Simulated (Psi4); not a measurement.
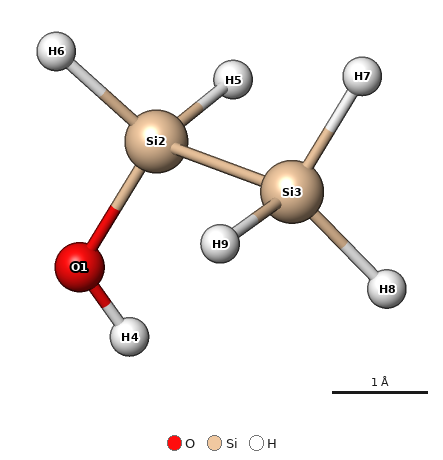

Figure 1. The structure as given in the input (ball-and-stick view, seen at a tilt; atoms are numbered from 1 in the order of the input). Bond lengths as drawn: H–O 0.96 Å, H–Si 1.48 to 1.49 Å, O–Si 1.65 Å and Si–Si 2.35 Å.

Si₂H₆O: property calculation

- system: Si₂H₆O, SMILES O[SiH2][SiH3]
- method: HF/aug-cc-pVDZ, RHF (Psi4 1.11)

The geometry comes from this level: PBE0-D4/def2-TZVP.

## What the program printed
```
Psi4 1.11 release

   => Loading Basis Set <=

    Name: AUG-CC-PVDZ
    Role: ORBITAL
    Keyword: BASIS

         ---------------------------------------------------------
                                   SCF
                              RHF Reference
                        1 Threads,   1525 MiB Core
         ---------------------------------------------------------

  ==> Geometry <==

    Molecular point group: c1
    Full point group: C1

    Geometry (in Angstrom), charge = 0, multiplicity = 1:

       Center              X                  Y                   Z               Mass
    ------------   -----------------  -----------------  -----------------  -----------------
         O           -1.490801230168     0.877090228682    -0.726940805816    15.994914619570
         SI           0.122998769832     0.770290228682    -0.380840805816    27.976926534650
         SI           0.662398769832    -1.201209771318     0.773659194184    27.976926534650
         H           -1.878401230168     0.178590228682    -1.255740805816     1.007825032230
         H            0.948798769832     0.831690228682    -1.622740805816     1.007825032230
         H            0.429598769832     1.962390228682     0.448059194184     1.007825032230
         H            2.131098769832    -1.267609771318     1.009559194184     1.007825032230
         H            0.264398769832    -2.391009771318    -0.031140805816     1.007825032230
         H           -0.037801230168    -1.271909771318     2.084559194184     1.007825032230

  Running in c1 symmetry.

  Rotational constants: A =      0.52014  B =      0.10984  C =      0.09733 [cm^-1]
  Rotational constants: A =  15593.30045  B =   3292.79427  C =   2917.76744 [MHz]
  Nuclear repulsion =  152.934873374031042

  Charge       = 0
  Multiplicity = 1
  Electrons    = 42
  Nalpha       = 21
  Nbeta        = 21

  ==> Algorithm <==

  SCF Algorithm Type is PK.
  DIIS enabled.
  MOM disabled.
  Fractional occupation disabled.
  Guess Type is SAD.
  Energy threshold   = 1.00e-06
  Density threshold  = 1.00e-06
  Integral threshold = 1.00e-12

  ==> Primary Basis <==

  Basis Set: AUG-CC-PVDZ
    Blend: AUG-CC-PVDZ
    Number of shells: 61
    Number of basis functions: 131
    Number of Cartesian functions: 137
    Spherical Harmonics?: true
    Max angular momentum: 2

  ==> Integral Setup <==

  Using in-core PK algorithm.
   Calculation information:
      Number of atoms:                   9
      Number of AO shells:              61
      Number of primitives:            173
      Number of atomic orbitals:       137
      Number of basis functions:       131

      Integral cutoff                 1.00e-12
      Number of threads:                 1

  Performing in-core PK
  Using 74761962 doubles for integral storage.
  We computed 1768721 shell quartets total.
  Whereas there are 1788886 unique shell quartets.

  ==> DiskJK: Disk-Based J/K Matrices <==

    J tasked:                  Yes
    K tasked:                  Yes
    wK tasked:                  No
    Memory [MiB]:             1144
    Schwarz Cutoff:          1E-12

  Minimum eigenvalue in the overlap matrix is 2.9308610465E-04.
  Reciprocal condition number of the overlap matrix is 2.9436213562E-05.
    Using symmetric orthogonalization.

  ==> Pre-Iterations <==

  SCF Guess: Superposition of Atomic Densities via on-the-fly atomic UHF (no occupation information).

   -------------------------
    Irrep   Nso     Nmo
   -------------------------
     A        131     131
   -------------------------
    Total     131     131
   -------------------------

  ==> Iterations <==

                        Total Energy        Delta E     RMS |[F,P]|

   @RHF iter SAD:  -655.40728025304304   -6.55407e+02   0.00000e+00
   @RHF iter   1:  -656.13959359967862   -7.32313e-01   3.56428e-03 ADIIS/DIIS
   @RHF iter   2:  -656.22070576874012   -8.11122e-02   2.34108e-03 ADIIS/DIIS
   @RHF iter   3:  -656.25686196663685   -3.61562e-02   3.17898e-04 ADIIS/DIIS
   @RHF iter   4:  -656.25900709938333   -2.14513e-03   5.89603e-05 DIIS
   @RHF iter   5:  -656.25910542166366   -9.83223e-05   1.41830e-05 DIIS
   @RHF iter   6:  -656.25911183646963   -6.41481e-06   2.83485e-06 DIIS
   @RHF iter   7:  -656.25911207160198   -2.35132e-07   7.54732e-07 DIIS
  Energy and wave function converged.

  ==> Post-Iterations <==

    Orbital Energies [Eh]
    ---------------------

    Doubly Occupied:

       1A    -68.812051     2A    -68.779305     3A    -20.573495
       4A     -6.155813     5A     -6.128998     6A     -4.262887
       7A     -4.261834     8A     -4.261543     9A     -4.234869
      10A     -4.234816    11A     -4.234636    12A     -1.350757
      13A     -0.773440    14A     -0.718780    15A     -0.630430
      16A     -0.558962    17A     -0.546200    18A     -0.489460
      19A     -0.483955    20A     -0.462330    21A     -0.392786

    Virtual:

      22A      0.034517    23A      0.043327    24A      0.051085
      25A      0.063569    26A      0.070927    27A      0.072729
      28A      0.074877    29A      0.081838    30A      0.088386
      31A      0.098091    32A      0.104257    33A      0.105460
      34A      0.138492    35A      0.155492    36A      0.158413
      37A      0.161574    38A      0.195125    39A      0.204973
      40A      0.210026    41A      0.219558    42A      0.235275
      43A      0.255268    44A      0.256368    45A      0.272071
      46A      0.281313    47A      0.282904    48A      0.319576
      49A      0.334689    50A      0.348484    51A      0.361295
      52A      0.369090    53A      0.374742    54A      0.382842
      55A      0.404689    56A      0.412560    57A      0.416499
      58A      0.429295    59A      0.441473    60A      0.460409
      61A      0.472996    62A      0.499747    63A      0.506312
      64A      0.520453    65A      0.530026    66A      0.546392
      67A      0.555507    68A      0.574773    69A      0.588964
      70A      0.596422    71A      0.609209    72A      0.623571
      73A      0.634629    74A      0.660065    75A      0.685551
      76A      0.700054    77A      0.710251    78A      0.722606
      79A      0.734968    80A      0.772423    81A      0.784877
      82A      0.799389    83A      0.810193    84A      0.829386
      85A      0.851274    86A      0.871265    87A      0.888847
      88A      0.981294    89A      0.994125    90A      0.998124
      91A      1.007462    92A      1.035467    93A      1.084924
      94A      1.146537    95A      1.186066    96A      1.230301
      97A      1.259879    98A      1.317393    99A      1.371874
     100A      1.412232   101A      1.435607   102A      1.452028
     103A      1.470465   104A      1.589785   105A      1.647438
     106A      1.722684   107A      1.797568   108A      1.894356
     109A      1.915700   110A      1.922906   111A      1.992975
     112A      2.016387   113A      2.082155   114A      2.095080
     115A      2.124325   116A      2.130396   117A      2.158892
     118A      2.189455   119A      2.244599   120A      2.268619
     121A      2.345798   122A      2.359765   123A      2.405077
     124A      2.523376   125A      2.742376   126A      2.967085
     127A      3.680433   128A      3.700330   129A      3.742465
     130A      3.754431   131A      4.245554

    Final Occupation by Irrep:
              A
    DOCC [    21 ]
    NA   [    21 ]
    NB   [    21 ]

  @RHF Final Energy:  -656.25911207160198

   => Energetics <=

    Nuclear Repulsion Energy =            152.9348733740310422
    One-Electron Energy =               -1213.6932840582278459
    Two-Electron Energy =                 404.4992986125948846
    Total Energy =                       -656.2591120716019759

Computation Completed

Properties will be evaluated at   0.000000,   0.000000,   0.000000 [a0]

Properties computed using the SCF density matrix

 Multipole Moments:

 ------------------------------------------------------------------------------------
     Multipole            Electronic (a.u.)      Nuclear  (a.u.)        Total (a.u.)
 ------------------------------------------------------------------------------------

 L = 1.  Multiply by 2.5417464519 to convert [e a0] to [Debye]
 Dipole X            :         -1.7137530            1.7514895            0.0377365
 Dipole Y            :          1.4282790           -1.8406129           -0.4123339
 Dipole Z            :         -0.8654944            0.5980722           -0.2674222
 Magnitude           :                                                    0.4929076

 ------------------------------------------------------------------------------------

	total time  =         13 seconds =       0.22 minutes

Properties will be evaluated at   0.000000,   0.000000,   0.000000 [a0]
OEProp: No title given, name of density matrix used for the following properties is 'SCF density'

 Multipole Moments:

 ------------------------------------------------------------------------------------
     Multipole            Electronic (a.u.)      Nuclear  (a.u.)        Total (a.u.)
 ------------------------------------------------------------------------------------

 L = 1.  Multiply by 2.5417464519 to convert [e a0] to [Debye]
 Dipole X            :         -1.7137530            1.7514895            0.0377365
 Dipole Y            :          1.4282790           -1.8406129           -0.4123339
 Dipole Z            :         -0.8654944            0.5980722           -0.2674222
 Magnitude           :                                                    0.4929076

 L = 2.  Multiply by 1.3450342976 to convert [e a0^2] to [Debye ang]
 Quadrupole XX       :       -146.4421365          119.1328691          -27.3092674
 Quadrupole XY       :         81.7725101          -79.5006458            2.2718643
 Quadrupole XZ       :        -63.8933860           65.2242113            1.3308254
 Quadrupole YY       :       -200.9878729          172.0464782          -28.9413947
 Quadrupole YZ       :         96.8201312          -95.5959220            1.2242093
 Quadrupole ZZ       :       -113.5875906           87.1849606          -26.4026300
 Traceless XX        :          7.2303969           -6.9885669            0.2418300
 Traceless YY        :        -47.3153396           45.9250422           -1.3902973
 Traceless ZZ        :         40.0849427          -38.9364753            1.1484674

 ------------------------------------------------------------------------------------
  Mulliken Charges: (a.u.)
   Center  Symbol    Alpha    Beta     Spin     Total
       1     O     4.45880  4.45880  0.00000 -0.91759
       2    SI     6.57861  6.57861  0.00000  0.84279
       3    SI     7.06689  7.06689  0.00000 -0.13379
       4     H     0.42505  0.42505  0.00000  0.14989
       5     H     0.49926  0.49926  0.00000  0.00147
       6     H     0.48903  0.48903  0.00000  0.02195
       7     H     0.49554  0.49554  0.00000  0.00892
       8     H     0.49328  0.49328  0.00000  0.01345
       9     H     0.49354  0.49354  0.00000  0.01291

   Total alpha = 21.00000, Total beta = 21.00000, Total charge = -0.00000

  Lowdin Charges: (a.u.)
   Center  Symbol    Alpha    Beta     Spin     Total
       1     O     4.10590  4.10590  0.00000 -0.21180
       2    SI     6.71131  6.71131  0.00000  0.57739
       3    SI     6.73957  6.73957  0.00000  0.52086
       4     H     0.56485  0.56485  0.00000 -0.12971
       5     H     0.56951  0.56951  0.00000 -0.13902
       6     H     0.56689  0.56689  0.00000 -0.13379
       7     H     0.58062  0.58062  0.00000 -0.16123
       8     H     0.58131  0.58131  0.00000 -0.16262
       9     H     0.58005  0.58005  0.00000 -0.16009

  Total alpha = 21.00000, Total beta = 21.00000, Total charge = -0.00000

  Variable Map:
  ----------------------------------------------------------------------------
  "CURRENT ENERGY"           =>    -656.259112071602
  "CURRENT REFERENCE ENERGY" =>    -656.259112071602
  "DD SOLVATION ENERGY"      =>       0.000000000000
  "HF KINETIC ENERGY"        =>     656.106779805164
  "HF POTENTIAL ENERGY"      =>   -1312.365891876766
  "HF TOTAL ENERGY"          =>    -656.259112071602
  "HF VIRIAL RATIO"          =>       2.000232176029
  "NUCLEAR REPULSION ENERGY" =>     152.934873374031
  "ONE-ELECTRON ENERGY"      =>   -1213.693284058228
  "PCM POLARIZATION ENERGY"  =>       0.000000000000
  "PE ENERGY"                =>       0.000000000000
  "SCF ITERATION ENERGY"     =>    -656.259112071602
  "SCF ITERATIONS"           =>       7.000000000000
  "SCF TOTAL ENERGY"         =>    -656.259112071602
  "TWO-ELECTRON ENERGY"      =>     404.499298612595

  Array Variable Map:
  ----------------------------------------------------------------------------
  "CURRENT DIPOLE"           =>       0.037736533334 ... -0.267422225981 1 by 3
  "DIPOLE"                   =>       0.037736533334 ... -0.267422225981 1 by 3
  "QUADRUPOLE"               =>     -27.309267370523 ... -26.402629969832 1 by 6
  "SCF DIPOLE"               =>       0.037736533334 ... -0.267422225981 1 by 3
  "SCF TOTAL ENERGIES"       =>    -655.407280253043 ... -656.259112071602 1 by 8

    Psi4 run time: 0:00:12.98
```

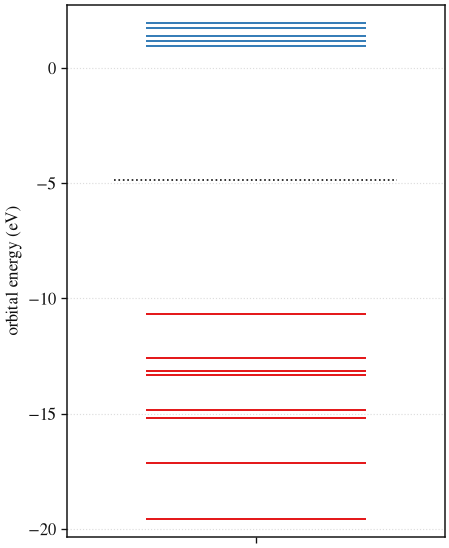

Figure 2. Orbital energies near the frontier; the dotted line parts filled from empty levels, and levels within 0.02 eV of each other stand side by side. Highest filled −10.69 eV, lowest empty 0.94 eV, 11.63 eV apart.

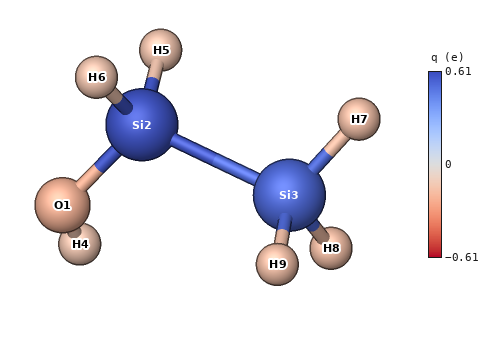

Figure 3. Löwdin charges, as the colour of each atom (ball-and-stick view, seen at a tilt; atoms are numbered from 1 in the order of the input). By element: O −0.21, Si +0.52 to +0.58 and H −0.16 to −0.13 e.

This output came from the following input.

## Input (calc.in)
```
memory 1600 MB

molecule system {
  O     -1.609000     1.039900    -0.762000
  Si     0.004800     0.933100    -0.415900
  Si     0.544200    -1.038400     0.738600
  H     -1.996600     0.341400    -1.290800
  H      0.830600     0.994500    -1.657800
  H      0.311400     2.125200     0.413000
  H      2.012900    -1.104800     0.974500
  H      0.146200    -2.228200    -0.066200
  H     -0.156000    -1.109100     2.049500
  symmetry c1
}

set globals {
  basis aug-cc-pVDZ
  puream true
  scf_type pk
}

energy_value, wavefunction = energy('scf', return_wfn=True)
oeprop(wavefunction, 'DIPOLE', 'QUADRUPOLE', 'MULLIKEN_CHARGES', 'LOWDIN_CHARGES')
print_variables()
```

Launch command:
```bash
psi4 -n 1 calc.in calc.out
```

## Key numbers

```tsv
quantity	value
outcome	converged
total energy	−656.259112 hartree
basis functions	131
HOMO	−10.69 eV
LUMO	0.94 eV
dipole moment	1.25 D
hardware	1 thread of AMD EPYC (Zen 3), 24 GiB of memory available, shared host
wall time	14 s
peak memory	0.84 GiB
```
